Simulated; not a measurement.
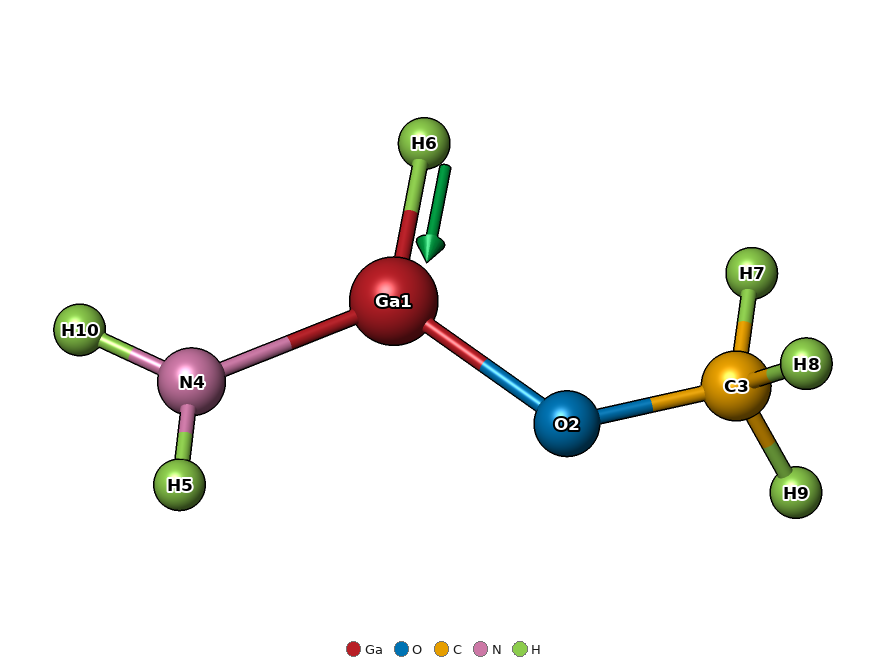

The arrows show one normal mode. Harmonic vibrations computed with RKS PBE0-D4/def2-TZVP at a stationary point of the same level.

> Describe the motion.

Mostly Ga–H stretching.

> At what wavenumber does it lie?

2024 cm⁻¹; it is mode 19 of 24 counted from the lowest.

Timing: the PBE0-D4/def2-TZVP vibrational analysis behind this (10 atoms in its input) needed 75 s on 4 threads (processor not recorded). The program was a development build.
